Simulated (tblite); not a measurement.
# Geometry relaxation, with input and output: CH5AlFN

The run: geometry relaxation of CH5AlFN, SMILES [CH3][Al]([NH2])[F]. Method and program: GFN1-xTB, R-SCC (tblite 0.8.0).

The geometry comes from this level: GFN2-xTB.

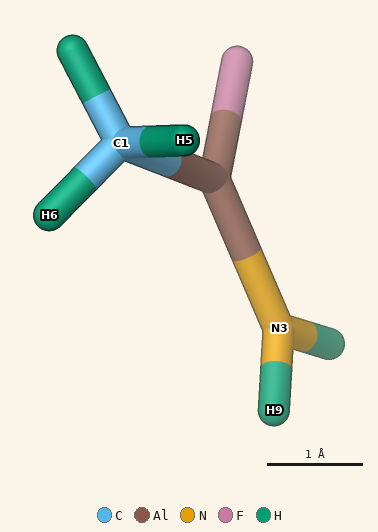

*The starting structure (stick view, seen at a tilt; atoms are numbered from 1 in the order of the input). Sticks mark near contacts.*

Bond lengths as drawn: Al–C 1.98 Å, Al–F 1.66 Å, Al–N 1.78 Å, C–H 1.09 Å and H–N 1.01 Å.

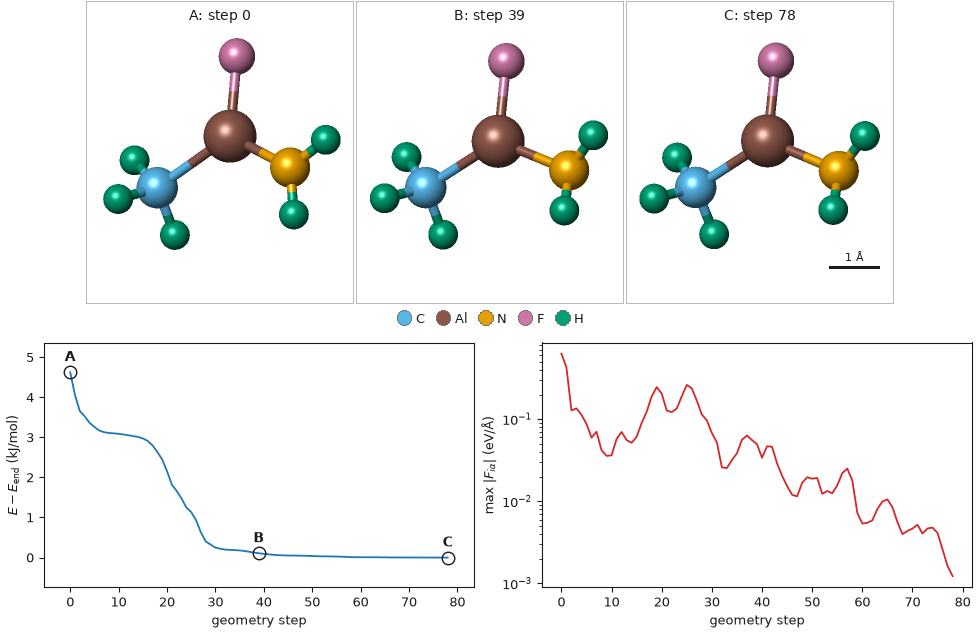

*Frames of the relaxation (ball-and-stick view, seen at a tilt) above the curves, on which the letters mark them (steps are counted from 0).*

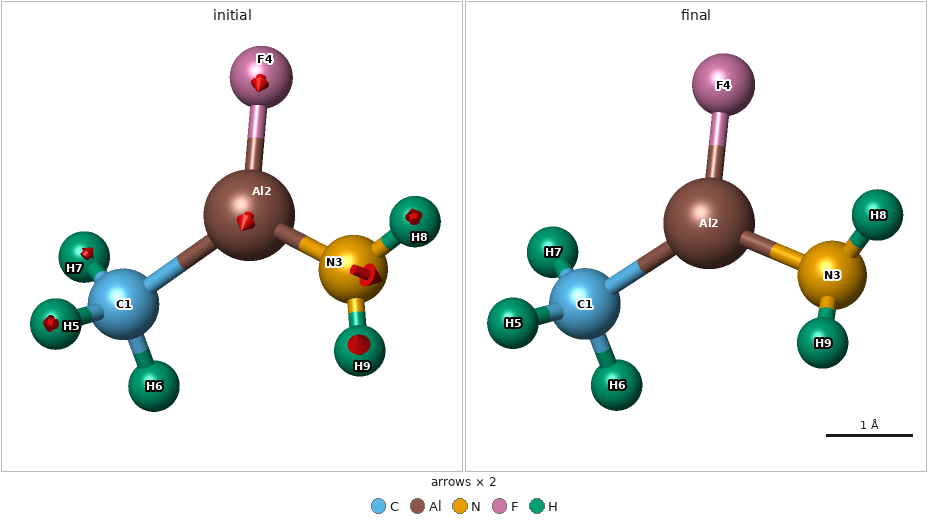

*Before (left) and after (right) the relaxation, at one scale (ball-and-stick view, seen at a tilt). The red arrows give the displacements, magnified 2 times.*

The largest move after the best rigid fit is that of N3, 0.23 Å. By element the largest moves are N 0.23 Å, H 0.18 Å, Al 0.13 Å, F 0.11 Å, C 0.03 Å. Among the contacts that change: Al2–N3 1.776 → 1.808 Å, C1–Al2 1.984 → 1.962 Å, Al2–F4 1.657 → 1.669 Å. Among the angles that change: Al2–N3–H8 124.5° → 115.6°, Al2–N3–H9 126.7° → 119.1°, C1–Al2–N3 126.0° → 131.8°. After 78 geometry steps the energy has fallen by 4.63 kJ/mol. The largest force component goes from 0.63 to 0.0012 eV/Å. (Atoms are counted from 1 in the order of the input.)

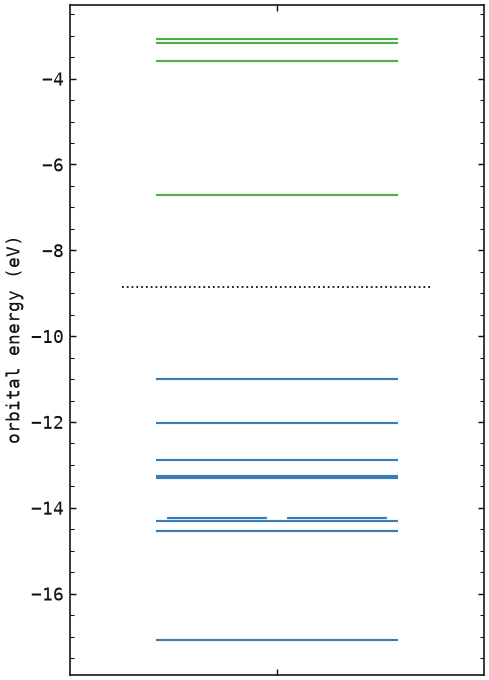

*Orbital energies near the frontier; the dotted line parts filled from empty levels, and levels within 0.02 eV of each other stand side by side.*

Highest filled −11.00 eV, lowest empty −6.71 eV, 4.29 eV apart.

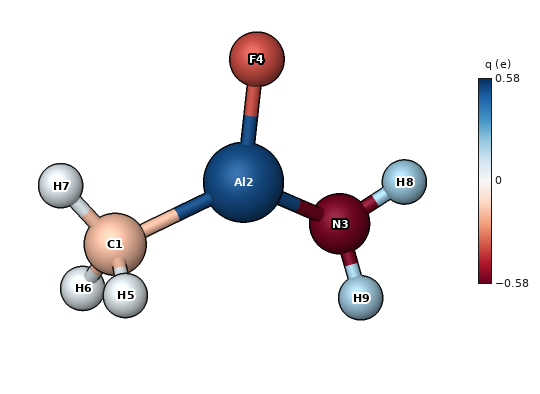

*Mulliken charges, as the colour of each atom (ball-and-stick view, seen at a tilt; atoms are numbered from 1 in the order of the input).*

By element: C −0.17, Al +0.51, N −0.55, F −0.37 and H +0.05 to +0.22 e.

The input that produced these results follows, with the program's output.

## Input file (run.py)
```python
# GFN1-xTB geometry optimisation
import json
import numpy as np
from tblite.interface import Calculator
from tblite.interface import symbols_to_numbers
from scipy.optimize import minimize

symbols = list(map(str, np.loadtxt("geom.xyz", skiprows=2, usecols=0, dtype=str, ndmin=1)))
numbers = np.array(symbols_to_numbers(symbols))
positions = np.loadtxt("geom.xyz", skiprows=2, usecols=(1, 2, 3), ndmin=2) / 0.529177210903

calc = Calculator("GFN1-xTB", numbers, positions, charge=0, uhf=0)
calc.set("verbosity", 0)
calc.set("accuracy", 0.01)
last, frames, energies, grads = [None], [], [], []

def fun(x):
    calc.update(x.reshape(-1, 3))
    last[0] = calc.singlepoint(last[0])
    return float(last[0].get('energy')), last[0].get('gradient').ravel()

def show(x):
    e, g = fun(x)
    frames.append(x.reshape(-1, 3).tolist())
    energies.append(e)
    grads.append(g.reshape(-1, 3).tolist())
    print(f"{len(energies) - 1:4d} {e:16.9f} {np.abs(g).max():12.3e} {np.linalg.norm(g):12.3e}")

print("step      energy/Eh       max grad     grad norm")
show(positions.ravel())
opt = minimize(fun, positions.ravel(), jac=True, method="BFGS", callback=show, options={"gtol": 3e-05, "maxiter": 500})
print("converged:", opt.success, "-", opt.message)
fun(opt.x)
res = last[0]
final = opt.x.reshape(-1, 3)
print("final geometry (angstrom)")
for s, p in zip(symbols, final * 0.529177210903):
    print(f"{s:<2} {p[0]:12.6f} {p[1]:12.6f} {p[2]:12.6f}")
print(f"total energy: {res.get('energy'):.8f} Eh")
eps = np.atleast_2d(res.get("orbital-energies")) * 27.211386
occ = np.atleast_2d(res.get("orbital-occupations"))
filled = occ.sum(axis=0) if eps.shape[0] == 1 else occ[0]
homo = np.nonzero(filled > 0.5)[0].max()
print(f"HOMO {eps[0, homo]:.4f} eV")
if homo + 1 < eps.shape[1]:
    print(f"LUMO {eps[0, homo + 1]:.4f} eV, gap {eps[0, homo + 1] - eps[0, homo]:.4f} eV")
mu = res.get("dipole") * 2.541746
print(f"|mu|: {np.linalg.norm(mu):.4f} D, components " + " ".join(f"{c:.4f}" for c in mu))
q = res.get("charges")
print("Charges:", " ".join(f"{s}{i + 1}={c:+.4f}" for i, (s, c) in enumerate(zip(symbols, q))))
out = {k: np.asarray(res.get(k)).tolist() for k in ("energy", "gradient", "charges", "dipole", "orbital-energies", "orbital-occupations")}
out.update(symbols=symbols, positions=(positions * 0.529177210903).tolist(), final=final.tolist(), frames=frames, step_energies=energies, grads=grads, success=bool(opt.success))
json.dump(out, open("results.json", "w"))
```

## File geom.xyz
```
9

C     -0.645880     1.222640    -0.683140
Al     0.077080    -0.582000    -0.289200
N      0.802940    -1.103520     1.245760
F      0.017190    -1.735700    -1.477220
H      0.151410     1.957390    -0.810930
H     -1.279810     1.586040     0.126830
H     -1.237730     1.220730    -1.601620
H      1.194610    -2.021270     1.411710
H      0.920190    -0.544300     2.077810
```

Run as:
```bash
python run.py
```

## Log
```
step      energy/Eh       max grad     grad norm
   0    -14.518422738    1.224e-02    1.707e-02
   1    -14.518642627    8.315e-03    9.895e-03
   2    -14.518793629    2.497e-03    6.425e-03
   3    -14.518842335    2.633e-03    5.739e-03
   4    -14.518904669    2.202e-03    5.020e-03
   5    -14.518944155    1.706e-03    4.533e-03
   6    -14.518977410    1.161e-03    3.564e-03
   7    -14.518993158    1.370e-03    2.390e-03
   8    -14.519000357    8.159e-04    1.642e-03
   9    -14.519004387    6.965e-04    1.511e-03
  10    -14.519008819    7.061e-04    1.706e-03
  11    -14.519014942    1.118e-03    2.018e-03
  12    -14.519022541    1.362e-03    2.152e-03
  13    -14.519030211    1.085e-03    2.123e-03
  14    -14.519038588    1.006e-03    2.404e-03
  15    -14.519052211    1.189e-03    3.384e-03
  16    -14.519075996    1.745e-03    4.915e-03
  17    -14.519118081    2.396e-03    7.026e-03
  18    -14.519180617    3.691e-03    1.020e-02
  19    -14.519251491    4.785e-03    1.198e-02
  20    -14.519363389    3.993e-03    9.197e-03
  21    -14.519491359    2.480e-03    6.029e-03
  22    -14.519552236    2.378e-03    5.892e-03
  23    -14.519622706    2.619e-03    6.812e-03
  24    -14.519709049    3.708e-03    8.261e-03
  25    -14.519753264    5.086e-03    1.172e-02
  26    -14.519828727    4.625e-03    9.701e-03
  27    -14.519945485    3.273e-03    6.558e-03
  28    -14.520031958    2.222e-03    4.861e-03
  29    -14.520061205    1.882e-03    4.207e-03
  30    -14.520089875    1.320e-03    2.868e-03
  31    -14.520101001    1.016e-03    2.125e-03
  32    -14.520109185    5.036e-04    1.383e-03
  33    -14.520111774    4.953e-04    1.137e-03
  34    -14.520114246    6.178e-04    1.175e-03
  35    -14.520117351    7.489e-04    1.513e-03
  36    -14.520122315    1.094e-03    1.983e-03
  37    -14.520129848    1.233e-03    2.348e-03
  38    -14.520137897    1.085e-03    2.228e-03
  39    -14.520144133    9.655e-04    1.787e-03
  40    -14.520149467    6.603e-04    1.570e-03
  41    -14.520154295    9.094e-04    1.683e-03
  42    -14.520158924    8.998e-04    1.693e-03
  43    -14.520162263    5.638e-04    1.327e-03
  44    -14.520164191    3.985e-04    8.473e-04
  45    -14.520165260    2.981e-04    6.052e-04
  46    -14.520165986    2.338e-04    5.784e-04
  47    -14.520166584    2.237e-04    6.139e-04
  48    -14.520167296    3.266e-04    6.805e-04
  49    -14.520168420    3.828e-04    7.889e-04
  50    -14.520170140    3.674e-04    8.777e-04
  51    -14.520172069    3.749e-04    7.984e-04
  52    -14.520173203    2.403e-04    5.921e-04
  53    -14.520173788    2.596e-04    5.168e-04
  54    -14.520174298    2.439e-04    5.692e-04
  55    -14.520175159    3.042e-04    6.894e-04
  56    -14.520176615    4.285e-04    8.250e-04
  57    -14.520178865    4.877e-04    8.844e-04
  58    -14.520180825    3.503e-04    6.618e-04
  59    -14.520181469    1.415e-04    3.553e-04
  60    -14.520181696    1.043e-04    2.288e-04
  61    -14.520181775    1.066e-04    2.387e-04
  62    -14.520181912    1.144e-04    2.681e-04
  63    -14.520182153    1.568e-04    3.127e-04
  64    -14.520182563    1.938e-04    3.660e-04
  65    -14.520183186    2.056e-04    4.049e-04
  66    -14.520183701    1.655e-04    3.565e-04
  67    -14.520183950    1.090e-04    2.581e-04
  68    -14.520184091    7.759e-05    2.012e-04
  69    -14.520184158    8.486e-05    1.949e-04
  70    -14.520184266    9.058e-05    1.946e-04
  71    -14.520184428    1.009e-04    1.971e-04
  72    -14.520184587    7.905e-05    1.925e-04
  73    -14.520184681    9.105e-05    1.792e-04
  74    -14.520184738    9.320e-05    1.652e-04
  75    -14.520184797    8.012e-05    1.478e-04
  76    -14.520184876    5.047e-05    1.181e-04
  77    -14.520184938    3.175e-05    7.528e-05
  78    -14.520184959    2.392e-05    4.261e-05
converged: True - Optimization terminated successfully.
final geometry (angstrom)
C     -0.647520     1.242700    -0.708973
Al     0.148390    -0.484761    -0.227860
N      0.625477    -1.187809     1.368144
F      0.074893    -1.664328    -1.406075
H      0.108062     2.013529    -0.883984
H     -1.297119     1.588810     0.100487
H     -1.249486     1.145589    -1.615958
H      1.147007    -2.056746     1.326187
H      1.090295    -0.596974     2.048032
total energy: -14.52018496 Eh
HOMO -11.0029 eV
LUMO -6.7140 eV, gap 4.2889 eV
|mu|: 3.7221 D, components 1.5641 2.7923 1.9001
Charges: C1=-0.1730 Al2=+0.5122 N3=-0.5497 F4=-0.3720 H5=+0.0499 H6=+0.0518 H7=+0.0615 H8=+0.2167 H9=+0.2027
```

## Trajectory as extended XYZ (Å, eV, eV/Å), 11 of the 79 frames kept, from step=0 to step=78
```
9
Properties=species:S:1:pos:R:3:forces:R:3 step=0 energy=-395.06641
C    -0.6459    1.2226   -0.6831    0.0587  -0.2751  -0.0800
Al    0.0771   -0.5820   -0.2892   -0.2331   0.6294  -0.1457
N     0.8029   -1.1035    1.2458    0.1680  -0.2960   0.2150
F     0.0172   -1.7357   -1.4772    0.0244  -0.0596   0.0111
H     0.1514    1.9574   -0.8109    0.1375  -0.0138  -0.0185
H    -1.2798    1.5860    0.1268   -0.0780  -0.0502   0.0956
H    -1.2377    1.2207   -1.6016   -0.0251  -0.0213  -0.0101
H     1.1946   -2.0213    1.4117   -0.0335   0.0624  -0.0217
H     0.9202   -0.5443    2.0778   -0.0189   0.0241  -0.0458
9
Properties=species:S:1:pos:R:3:forces:R:3 step=8 energy=-395.08213
C    -0.6495    1.2238   -0.6912    0.0080  -0.0420   0.0017
Al    0.0712   -0.5440   -0.2851    0.0112   0.0204   0.0285
N     0.8024   -1.1152    1.2440   -0.0111  -0.0075   0.0183
F     0.0208   -1.7220   -1.4567    0.0024   0.0017  -0.0025
H     0.1648    1.9443   -0.8139   -0.0167   0.0098  -0.0129
H    -1.2830    1.5709    0.1301   -0.0063   0.0216  -0.0129
H    -1.2433    1.2172   -1.6074   -0.0059   0.0176  -0.0126
H     1.1966   -2.0282    1.4111    0.0029  -0.0246  -0.0238
H     0.9199   -0.5468    2.0692    0.0155   0.0028   0.0163
9
Properties=species:S:1:pos:R:3:forces:R:3 step=16 energy=-395.08418
C    -0.6567    1.2245   -0.6999    0.0440  -0.0673   0.0210
Al    0.0823   -0.5315   -0.2690   -0.0051   0.0404   0.0247
N     0.7849   -1.1305    1.2650   -0.0708   0.0005  -0.0075
F     0.0264   -1.7060   -1.4412    0.0056  -0.0447  -0.0356
H     0.1538    1.9435   -0.8276    0.0817   0.0897  -0.0138
H    -1.2884    1.5811    0.1144   -0.0664   0.0375   0.0706
H    -1.2469    1.2213   -1.6160   -0.0447  -0.0500  -0.0657
H     1.1998   -2.0426    1.3914    0.0069   0.0635   0.0187
H     0.9447   -0.5601    2.0828    0.0487  -0.0697  -0.0125
9
Properties=species:S:1:pos:R:3:forces:R:3 step=23 energy=-395.09906
C    -0.6732    1.2421   -0.7249    0.0081   0.1026   0.0139
Al    0.1158   -0.4862   -0.2146   -0.0269  -0.0593  -0.0733
N     0.6895   -1.1868    1.3493   -0.0693  -0.0342   0.0245
F     0.0508   -1.6676   -1.3987    0.0164   0.0650   0.0886
H     0.1325    1.9713   -0.8790   -0.0881  -0.0156   0.0201
H    -1.3223    1.6268    0.0718    0.0818  -0.0492  -0.0622
H    -1.2616    1.1987   -1.6501    0.1042  -0.1051   0.1347
H     1.2112   -2.0547    1.3272   -0.0144  -0.0064  -0.0873
H     1.0572   -0.6436    2.1191   -0.0119   0.1022  -0.0590
9
Properties=species:S:1:pos:R:3:forces:R:3 step=31 energy=-395.11208
C    -0.6538    1.2471   -0.7117   -0.0195   0.0276   0.0010
Al    0.1172   -0.4837   -0.2035    0.0370   0.0269   0.0522
N     0.6366   -1.2050    1.3714   -0.0046   0.0008  -0.0011
F     0.0596   -1.6599   -1.3809   -0.0078  -0.0336  -0.0481
H     0.1215    1.9999   -0.8838   -0.0125  -0.0120  -0.0083
H    -1.3164    1.6262    0.0717    0.0122  -0.0195   0.0200
H    -1.2380    1.1436   -1.6295    0.0093   0.0046  -0.0119
H     1.2038   -2.0416    1.2846   -0.0113  -0.0093   0.0136
H     1.0696   -0.6265    2.0817   -0.0029   0.0145  -0.0173
9
Properties=species:S:1:pos:R:3:forces:R:3 step=39 energy=-395.11325
C    -0.6515    1.2441   -0.7067    0.0291  -0.0101  -0.0085
Al    0.1323   -0.4874   -0.2172   -0.0038   0.0014   0.0132
N     0.6313   -1.2019    1.3670   -0.0134   0.0099  -0.0136
F     0.0526   -1.6640   -1.3969    0.0044  -0.0039  -0.0111
H     0.1170    2.0011   -0.8809    0.0287   0.0296   0.0150
H    -1.3067    1.6092    0.0896   -0.0053  -0.0166  -0.0167
H    -1.2340    1.1464   -1.6255   -0.0496  -0.0051   0.0053
H     1.1966   -2.0413    1.3069   -0.0018  -0.0269   0.0007
H     1.0624   -0.6063    2.0637    0.0117   0.0217   0.0157
9
Properties=species:S:1:pos:R:3:forces:R:3 step=47 energy=-395.11386
C    -0.6454    1.2418   -0.7074    0.0036  -0.0074   0.0035
Al    0.1400   -0.4916   -0.2271   -0.0092   0.0018   0.0012
N     0.6294   -1.1979    1.3643   -0.0058   0.0112  -0.0115
F     0.0498   -1.6665   -1.4084    0.0091  -0.0028   0.0034
H     0.1180    2.0064   -0.8752   -0.0015   0.0049  -0.0048
H    -1.2994    1.5931    0.0960    0.0012  -0.0036   0.0093
H    -1.2408    1.1497   -1.6190    0.0001   0.0015  -0.0060
H     1.1887   -2.0428    1.3231   -0.0069  -0.0072  -0.0022
H     1.0596   -0.5921    2.0536    0.0095   0.0015   0.0070
9
Properties=species:S:1:pos:R:3:forces:R:3 step=55 energy=-395.11410
C    -0.6447    1.2419   -0.7088    0.0078  -0.0156   0.0070
Al    0.1403   -0.4912   -0.2294    0.0106   0.0043  -0.0061
N     0.6272   -1.1922    1.3647    0.0060  -0.0012   0.0026
F     0.0576   -1.6691   -1.4085    0.0036  -0.0011   0.0055
H     0.1144    2.0105   -0.8772    0.0059   0.0026   0.0028
H    -1.2948    1.5845    0.1013   -0.0108   0.0125   0.0010
H    -1.2432    1.1518   -1.6182   -0.0123  -0.0005  -0.0053
H     1.1749   -2.0450    1.3245   -0.0103  -0.0024  -0.0030
H     1.0683   -0.5912    2.0516   -0.0007   0.0014  -0.0045
9
Properties=species:S:1:pos:R:3:forces:R:3 step=62 energy=-395.11428
C    -0.6460    1.2417   -0.7094   -0.0037   0.0059  -0.0004
Al    0.1469   -0.4877   -0.2309   -0.0017  -0.0009   0.0020
N     0.6252   -1.1876    1.3659    0.0022  -0.0011  -0.0019
F     0.0682   -1.6716   -1.4041    0.0014   0.0025  -0.0025
H     0.1114    2.0122   -0.8790   -0.0027  -0.0010  -0.0010
H    -1.2951    1.5840    0.1023    0.0009   0.0022  -0.0027
H    -1.2481    1.1522   -1.6170    0.0035  -0.0038   0.0035
H     1.1578   -2.0497    1.3225   -0.0013  -0.0031   0.0054
H     1.0798   -0.5935    2.0498    0.0013  -0.0006  -0.0024
9
Properties=species:S:1:pos:R:3:forces:R:3 step=70 energy=-395.11434
C    -0.6471    1.2430   -0.7090    0.0030  -0.0047   0.0014
Al    0.1482   -0.4858   -0.2295   -0.0008   0.0005   0.0006
N     0.6253   -1.1879    1.3668   -0.0001   0.0021   0.0010
F     0.0739   -1.6685   -1.4045   -0.0011   0.0045  -0.0028
H     0.1084    2.0142   -0.8821    0.0022  -0.0004  -0.0017
H    -1.2966    1.5874    0.1013   -0.0014  -0.0004   0.0015
H    -1.2491    1.1484   -1.6161   -0.0018  -0.0016  -0.0014
H     1.1495   -2.0553    1.3261   -0.0006  -0.0008  -0.0013
H     1.0874   -0.5955    2.0471    0.0006   0.0008   0.0026
9
Properties=species:S:1:pos:R:3:forces:R:3 step=78 energy=-395.11436
C    -0.6475    1.2427   -0.7090   -0.0001   0.0006   0.0001
Al    0.1484   -0.4848   -0.2279    0.0005   0.0001  -0.0001
N     0.6255   -1.1878    1.3681    0.0001  -0.0002  -0.0001
F     0.0749   -1.6643   -1.4061    0.0003  -0.0002   0.0000
H     0.1081    2.0135   -0.8840   -0.0001  -0.0001  -0.0012
H    -1.2971    1.5888    0.1005    0.0003  -0.0001   0.0002
H    -1.2495    1.1456   -1.6160   -0.0003   0.0000   0.0010
H     1.1470   -2.0568    1.3262   -0.0001   0.0004  -0.0001
H     1.0903   -0.5970    2.0480   -0.0008  -0.0005   0.0003
```

## Key numbers

- outcome: converged
- total energy: −14.520185 hartree
- basis functions: 31
- largest force: 0.001 eV/Å
- HOMO: −11.00 eV
- LUMO: −6.71 eV
- dipole moment: 3.72 D
- hardware: 1 thread of Intel Xeon @ 2.70GHz, 189 GiB of memory available, shared host
- wall time: 1.2 s
- peak memory: 0.085 GiB
